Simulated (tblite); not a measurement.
# C3H7Cl2FSi: geometry relaxation

The run: geometry relaxation of C3H7Cl2FSi. Method and program: GFN2-xTB geometry optimisation, gas phase (tblite 0.8.0).

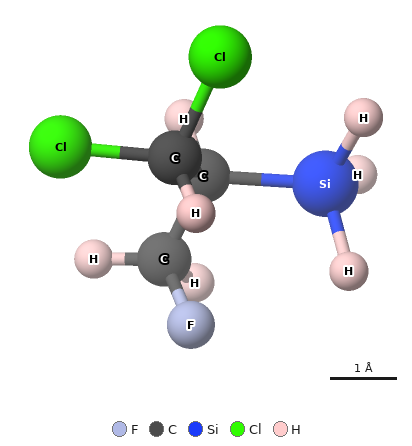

The starting structure (ball-and-stick view, seen at a tilt). Bond lengths as drawn: C–C 1.49 to 1.54 Å, C–Cl 1.76 to 1.78 Å, C–F 1.41 Å, C–H 1.08 to 1.14 Å, C–Si 1.88 Å and H–Si 1.45 to 1.48 Å.

**Input**
```
{"job": {"kind": "relax", "xc": "GFN2-xTB", "basis": "xTB"}, "charge": 0, "multiplicity": 1}
F      0.147200    -1.328200     1.584800
C     -0.255200    -1.486500     0.240100
C     -0.227700    -0.132500    -0.381800
Si     1.496900     0.603900    -0.292800
C     -1.131200     0.823700     0.409600
Cl    -1.114600     2.431900    -0.355900
Cl    -2.768000     0.186700     0.306700
H     -1.210900    -1.991700     0.193300
H      0.562900    -2.159600    -0.170000
H     -0.580300    -0.107700    -1.419100
H      1.477600     2.043000    -0.459500
H      2.067400     0.274000     1.035500
H      2.303000    -0.011000    -1.329300
H     -0.768000     0.853600     1.456300
```

The first line tells a small driver script what to run in tblite; the rest is the geometry in Å.

Run on 1 CPU thread, shared host.

Launch command:
```bash
OMP_NUM_THREADS=1 python <driver script> task.json out
```

**Output**
```
step      E/eV     max force
  0    -695.10908    2.034
  1    -695.23022    0.803
  2    -695.27727    0.525
  3    -695.32113    0.572
  4    -695.35055    0.329
  5    -695.36270    0.231
  6    -695.37166    0.241
  7    -695.38051    0.253
  8    -695.38738    0.272
  9    -695.39264    0.185
 10    -695.39639    0.169
 11    -695.39874    0.136
 12    -695.40042    0.130
 13    -695.40193    0.112
 14    -695.40376    0.150
 15    -695.40614    0.189
 16    -695.40841    0.144
 17    -695.40987    0.099
 18    -695.41065    0.066
 19    -695.41121    0.072
 20    -695.41178    0.070
 21    -695.41237    0.075
 22    -695.41289    0.065
 23    -695.41329    0.049
 24    -695.41359    0.038
 25    -695.41388    0.045
 26    -695.41421    0.047
 27    -695.41459    0.050
 28    -695.41498    0.048
 29    -695.41539    0.055
 30    -695.41586    0.059
 31    -695.41644    0.071
 32    -695.41708    0.072
 33    -695.41771    0.062
 34    -695.41831    0.064
 35    -695.41902    0.071
 36    -695.41995    0.088
 37    -695.42106    0.113
 38    -695.42231    0.103
 39    -695.42385    0.105
 40    -695.42611    0.153
 41    -695.42940    0.183
 42    -695.43316    0.192
 43    -695.43682    0.189
 44    -695.43772    0.241
 45    -695.44002    0.339
 46    -695.44530    0.169
 47    -695.44905    0.132
 48    -695.45367    0.185
 49    -695.45636    0.131
 50    -695.45772    0.203
 51    -695.45994    0.074
 52    -695.46044    0.056
 53    -695.46146    0.068
 54    -695.46200    0.057
 55    -695.46313    0.089
 56    -695.46378    0.095
 57    -695.46498    0.091
 58    -695.46584    0.083
 59    -695.46666    0.061
 60    -695.46731    0.059
 61    -695.46802    0.074
 62    -695.46884    0.079
 63    -695.46976    0.074
 64    -695.47068    0.086
 65    -695.47154    0.082
 66    -695.47231    0.063
 67    -695.47295    0.063
 68    -695.47354    0.066
 69    -695.47413    0.069
 70    -695.47483    0.058
 71    -695.47540    0.045
 72    -695.47594    0.042
 73    -695.47635    0.053
 74    -695.47670    0.052
 75    -695.47699    0.039
 76    -695.47718    0.027
 77    -695.47728    0.022
 78    -695.47736    0.022
 79    -695.47745    0.023
 80    -695.47755    0.025
 81    -695.47765    0.021
 82    -695.47773    0.021
 83    -695.47779    0.022
 84    -695.47785    0.020
 85    -695.47791    0.020
 86    -695.47797    0.014
 87    -695.47800    0.011
 88    -695.47801    0.009
```

**Trajectory as extended XYZ (Å, eV, eV/Å), 8 of the 89 frames kept, from step=0 to step=88**
```
14
Properties=species:S:1:pos:R:3:forces:R:3 step=0 energy=-695.10908
F     0.1472   -1.3282    1.5848   -0.6570  -0.3460  -0.6780
C    -0.2552   -1.4865    0.2401    1.7520  -0.9040   0.5000
C    -0.2277   -0.1325   -0.3818   -0.4540   1.2890  -0.2700
Si    1.4969    0.6039   -0.2928    1.2880   0.1870   0.5660
C    -1.1312    0.8237    0.4096    0.5300  -0.6470  -0.3110
Cl   -1.1146    2.4319   -0.3559   -0.2170  -0.0940   0.3580
Cl   -2.7680    0.1867    0.3067   -0.5770   0.0970   0.3450
H    -1.2109   -1.9917    0.1933   -0.2380  -0.0820   0.2940
H     0.5629   -2.1596   -0.1700   -0.9210   0.5920   0.1060
H    -0.5803   -0.1077   -1.4191   -0.0340  -0.4470   0.1560
H     1.4776    2.0430   -0.4595    0.1310   0.0910  -0.0700
H     2.0674    0.2740    1.0355   -0.1400   0.1030  -0.3500
H     2.3030   -0.0110   -1.3293    0.0930  -0.1700  -0.2100
H    -0.7680    0.8536    1.4563   -0.5550   0.3310  -0.4350
14
Properties=species:S:1:pos:R:3:forces:R:3 step=13 energy=-695.40193
F     0.1222   -1.4193    1.5831   -0.0100   0.0030   0.0160
C    -0.2192   -1.4788    0.2530    0.0350  -0.0460   0.0280
C    -0.2019   -0.0852   -0.3631   -0.0500   0.0080   0.0230
Si    1.5893    0.6246   -0.2911   -0.0190   0.0020   0.0240
C    -1.1676    0.8085    0.3811   -0.0170  -0.0040   0.0210
Cl   -1.2091    2.4444   -0.3039   -0.0050  -0.0390  -0.0200
Cl   -2.8487    0.1813    0.3668    0.0330  -0.0390  -0.0530
H    -1.2081   -1.9457    0.2027   -0.0140   0.0200   0.0280
H     0.5226   -2.1262   -0.2225   -0.0050  -0.0180  -0.0640
H    -0.5282   -0.2022   -1.3991   -0.0330   0.0970  -0.0010
H     1.5881    2.0614   -0.4948    0.0200   0.0830  -0.0530
H     2.1143    0.2870    1.0227    0.0710  -0.0110   0.0860
H     2.3338   -0.0523   -1.3490    0.0080  -0.0700  -0.0450
H    -0.8882    0.9021    1.4320   -0.0150   0.0110   0.0090
14
Properties=species:S:1:pos:R:3:forces:R:3 step=25 energy=-695.41388
F     0.1536   -1.4439    1.5717    0.0210  -0.0080   0.0140
C    -0.2175   -1.4752    0.2485    0.0030  -0.0160   0.0130
C    -0.1967   -0.0680   -0.3363    0.0040  -0.0150  -0.0080
Si    1.6032    0.6247   -0.2767    0.0280   0.0090   0.0090
C    -1.1833    0.8093    0.3970   -0.0160  -0.0280   0.0070
Cl   -1.2339    2.4315   -0.3123    0.0010   0.0340   0.0070
Cl   -2.8460    0.1380    0.3324   -0.0380   0.0140  -0.0190
H    -1.2149   -1.9252    0.2157   -0.0110   0.0060   0.0120
H     0.4989   -2.1263   -0.2608    0.0070   0.0180  -0.0260
H    -0.5196   -0.1498   -1.3770   -0.0020  -0.0030  -0.0200
H     1.6267    2.0568   -0.5403   -0.0140  -0.0110  -0.0110
H     2.1633    0.3150    1.0353   -0.0160   0.0180  -0.0090
H     2.3083   -0.1045   -1.3347   -0.0030  -0.0120   0.0260
H    -0.9427    0.9170    1.4554    0.0370  -0.0060   0.0060
14
Properties=species:S:1:pos:R:3:forces:R:3 step=38 energy=-695.42231
F     0.2828   -1.4793    1.5209   -0.0270   0.0340  -0.0370
C    -0.2080   -1.4727    0.2355   -0.0070  -0.0220  -0.0430
C    -0.2038   -0.0600   -0.3365    0.0140  -0.0150   0.0350
Si    1.5976    0.6295   -0.2581   -0.0210  -0.0140  -0.0590
C    -1.1932    0.8057    0.4042   -0.0010   0.0220   0.0000
Cl   -1.2120    2.4639   -0.2345    0.0520  -0.0450   0.0480
Cl   -2.8617    0.1733    0.2649   -0.0860  -0.0560  -0.0020
H    -1.2094   -1.9119    0.2818   -0.0340   0.0420   0.0180
H     0.4471   -2.1191   -0.3533    0.0410  -0.0450  -0.0050
H    -0.5194   -0.1369   -1.3823    0.0110   0.0190   0.0660
H     1.6047    2.0297   -0.6596    0.0400  -0.0280  -0.0160
H     2.1390    0.4356    1.0821   -0.0490   0.0400   0.0100
H     2.3096   -0.2176   -1.2192    0.0450   0.0360  -0.0030
H    -0.9739    0.8594    1.4720    0.0230   0.0320  -0.0110
14
Properties=species:S:1:pos:R:3:forces:R:3 step=50 energy=-695.45772
F     0.6253   -1.5659    1.2788   -0.1030   0.0350  -0.0490
C    -0.1964   -1.4902    0.1708    0.0090  -0.0590   0.0310
C    -0.2240   -0.0652   -0.3567   -0.0360   0.0100   0.0380
Si    1.5610    0.6596   -0.2623    0.0380   0.0790   0.1260
C    -1.1950    0.7563    0.4568    0.0330   0.0310   0.0080
Cl   -1.0127    2.4871    0.1098    0.0190  -0.0540   0.0250
Cl   -2.8900    0.2932    0.1035   -0.0020  -0.0090   0.0380
H    -1.1847   -1.8440    0.4915    0.0860  -0.0110  -0.0680
H     0.2331   -2.1699   -0.5694   -0.0420  -0.0290   0.0010
H    -0.5734   -0.0871   -1.3918    0.0460  -0.0110   0.0350
H     1.6454    1.8353   -1.1279   -0.0090  -0.0680   0.0410
H     1.8156    0.9646    1.1504    0.0060  -0.0050  -0.2030
H     2.4461   -0.3955   -0.7684   -0.0640   0.0580   0.0560
H    -1.0511    0.6212    1.5327    0.0190   0.0310  -0.0790
14
Properties=species:S:1:pos:R:3:forces:R:3 step=63 energy=-695.46976
F     0.5670   -1.5860    1.2842   -0.0170   0.0140   0.0640
C    -0.2099   -1.5084    0.1492    0.0380   0.0080   0.0060
C    -0.2224   -0.0762   -0.3609    0.0090   0.0170   0.0280
Si    1.5487    0.6843   -0.2554   -0.0010  -0.0580  -0.0460
C    -1.1767    0.7455    0.4679   -0.0470  -0.0030  -0.0040
Cl   -0.9740    2.4717    0.1282   -0.0220   0.0010  -0.0050
Cl   -2.8875    0.2985    0.1581    0.0450   0.0180   0.0040
H    -1.2078   -1.8640    0.4300    0.0270  -0.0160  -0.0500
H     0.2459   -2.1889   -0.5745   -0.0290   0.0180  -0.0410
H    -0.5584   -0.0846   -1.4004   -0.0280   0.0100   0.0530
H     1.6355    1.8043   -1.1840   -0.0080   0.0060  -0.0300
H     1.8085    1.0859    1.1190   -0.0140   0.0000   0.0350
H     2.4430   -0.3905   -0.6824    0.0240  -0.0070   0.0110
H    -1.0125    0.6080    1.5388    0.0240  -0.0060  -0.0240
14
Properties=species:S:1:pos:R:3:forces:R:3 step=75 energy=-695.47699
F     0.4440   -1.6059    1.3365    0.0120   0.0020   0.0100
C    -0.2182   -1.5166    0.1334    0.0060   0.0090  -0.0080
C    -0.2172   -0.0760   -0.3506   -0.0040  -0.0080  -0.0080
Si    1.5539    0.6851   -0.2686   -0.0310   0.0210  -0.0110
C    -1.1584    0.7468    0.4933    0.0120  -0.0150  -0.0130
Cl   -0.9805    2.4680    0.1162    0.0060   0.0250   0.0010
Cl   -2.8673    0.2853    0.2321   -0.0220  -0.0080   0.0100
H    -1.2296   -1.9020    0.3027    0.0020   0.0060  -0.0020
H     0.3131   -2.1655   -0.5679    0.0220  -0.0020   0.0070
H    -0.5716   -0.0769   -1.3836   -0.0120   0.0220   0.0090
H     1.6238    1.7675   -1.2451    0.0130  -0.0190  -0.0050
H     1.7894    1.1529    1.0908    0.0080  -0.0090   0.0190
H     2.4752   -0.3900   -0.6311   -0.0010  -0.0180   0.0000
H    -0.9573    0.6269    1.5598   -0.0100  -0.0080  -0.0100
14
Properties=species:S:1:pos:R:3:forces:R:3 step=88 energy=-695.47801
F     0.4443   -1.5907    1.3378   -0.0020  -0.0020  -0.0030
C    -0.2119   -1.5116    0.1299   -0.0030  -0.0030   0.0040
C    -0.2222   -0.0714   -0.3536   -0.0010  -0.0010   0.0000
Si    1.5503    0.6835   -0.2685    0.0040  -0.0060  -0.0040
C    -1.1627    0.7466    0.4948   -0.0010   0.0020  -0.0030
Cl   -0.9834    2.4701    0.1222    0.0020   0.0020   0.0060
Cl   -2.8739    0.2864    0.2389    0.0040  -0.0040   0.0000
H    -1.2204   -1.9066    0.2935    0.0030  -0.0050   0.0000
H     0.3333   -2.1558   -0.5655   -0.0010   0.0050   0.0060
H    -0.5801   -0.0683   -1.3850   -0.0040   0.0020   0.0000
H     1.6348    1.7528   -1.2570    0.0040   0.0070   0.0040
H     1.7890    1.1452    1.0931   -0.0010   0.0050  -0.0050
H     2.4631   -0.4032   -0.6230   -0.0030  -0.0020   0.0010
H    -0.9608    0.6225    1.5604   -0.0010   0.0000  -0.0070
```

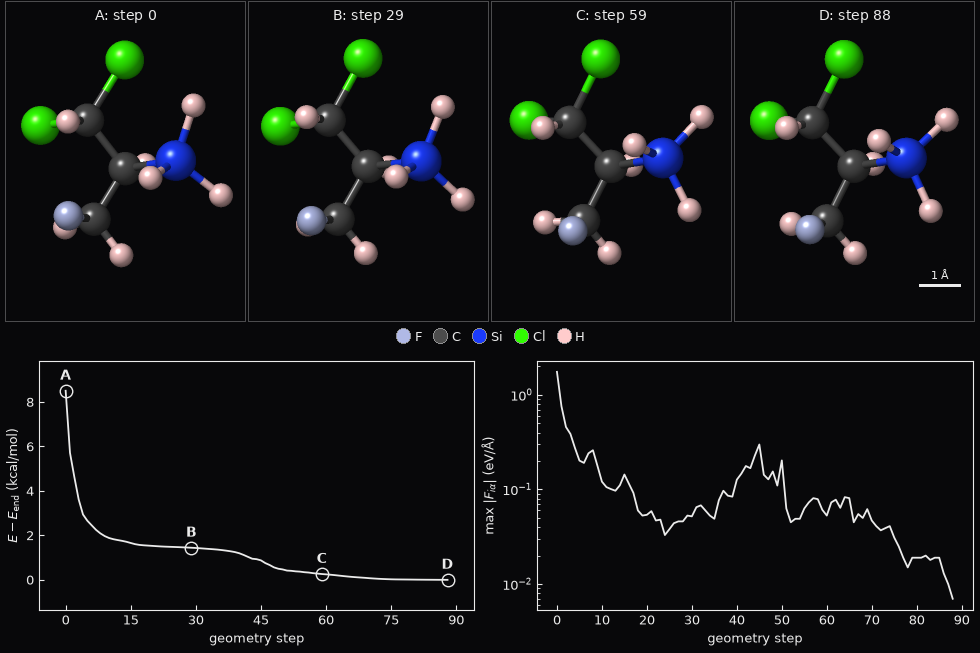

Frames of the relaxation (ball-and-stick view, seen at a tilt) above the curves, on which the letters mark them (steps are counted from 0).

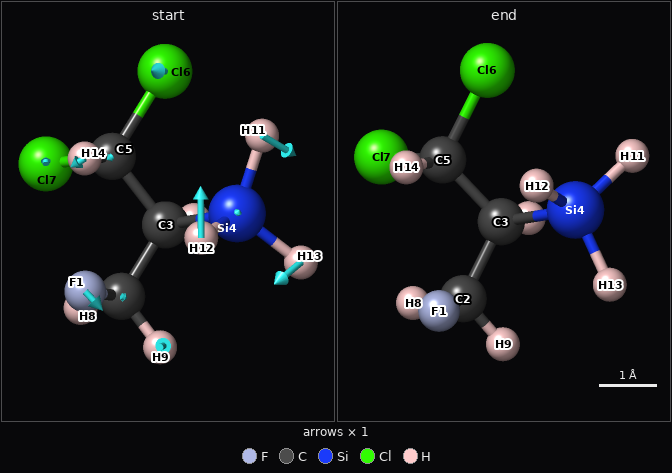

Before (left) and after (right) the relaxation, at one scale (ball-and-stick view, seen at a tilt). The teal arrows give the displacements, at true length. The largest move after the best rigid fit is that of H12, 0.92 Å. Largest moves by element: H 0.92 Å, Cl 0.49 Å, F 0.47 Å, C 0.12 Å, Si 0.10 Å. Among the contacts that change: C3–Si4 1.877 → 1.928 Å, C2–H9 1.136 → 1.094 Å, F1–C2 1.413 → 1.377 Å, C5–Cl7 1.759 → 1.790 Å. Among the angles that change: C2–C3–H10 114.2° → 107.8°, C3–C5–Cl7 107.0° → 112.1°, Cl6–C5–H14 112.2° → 107.3°. Over 88 geometry steps the energy falls by 8.51 kcal/mol. The largest force component goes from 1.8 to 0.007 eV/Å. (Atoms are counted from 1 in the order of the input.)

**Summary**

```tsv
quantity	value
outcome	converged
total energy	−695.4780 eV
wall time	0.71 s
peak memory	0.18 GiB
```

Hardware used: one thread of Arm Neoverse V1. The machine was shared with other jobs.
